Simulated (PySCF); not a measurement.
The calculation's input:

```
{"job": {"kind": "nmr", "xc": "PBE0", "basis": "pcSseg-1"}, "charge": 0, "multiplicity": 1}
C      1.009669     1.971453     0.211830
C      1.581421     0.786967    -0.037484
C      2.882366     0.387718    -0.715222
C      2.366518    -1.077100    -0.748580
C      1.190521    -0.629849     0.103729
C      0.280171    -1.307912     0.822368
C     -0.763677    -0.715759     1.705582
Si    -2.393548    -0.484432     0.775518
N     -2.115896     0.705550    -0.452188
H     -0.001593     2.049274     0.616817
H      1.532580     2.901082    -0.030656
H      3.083907     0.862185    -1.687776
H      3.765538     0.522132    -0.071040
H      2.079603    -1.412539    -1.758178
H      3.025607    -1.837980    -0.303236
H      0.297043    -2.402063     0.744089
H     -0.454703     0.271282     2.088320
H     -0.957967    -1.370320     2.571623
H     -3.469310     0.031173     1.679532
H     -2.836070    -1.839529     0.294724
H     -1.291783     0.599231    -1.036870
H     -2.892974     1.071913    -0.990334
```

Command:

```sh
OMP_NUM_THREADS=1 python probes_run.py task.json out
```

Geometry: PBE0-D3(BJ)/def2-SVP.

Method: PBE0/pcSseg-1, SCF density, gas phase, non-relativistic in PySCF 2.14.0.

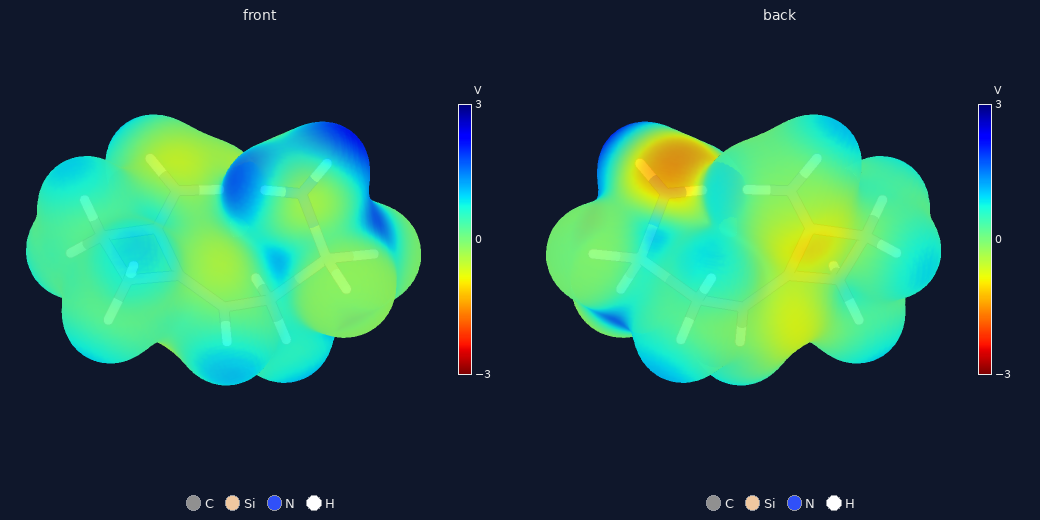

C7H13NSi. The molecular electrostatic potential painted on the density surface at 0.004 e/bohr³, seen from the front and from behind; the colour scale runs from red (negative) to blue (positive).

### Which sites attract a positive test charge, and which a negative one?

A positive charge is drawn to the negative regions and a negative charge to the positive ones. The most negative region (about −1.5 V, or −35 kcal/mol for a unit charge) lies over N9, the most positive (about +2.0 V, or +46 kcal/mol for a unit charge) over H22. N9 is a likely acceptor of a hydrogen bond.

Run time: the PBE0/pcSseg-1 NMR shielding run behind this (22 atoms in its input) took 1.8 min of wall time on one thread of Arm Neoverse N1, with a peak memory of 1.1 GiB. The host was shared with other jobs, which can slow a run.
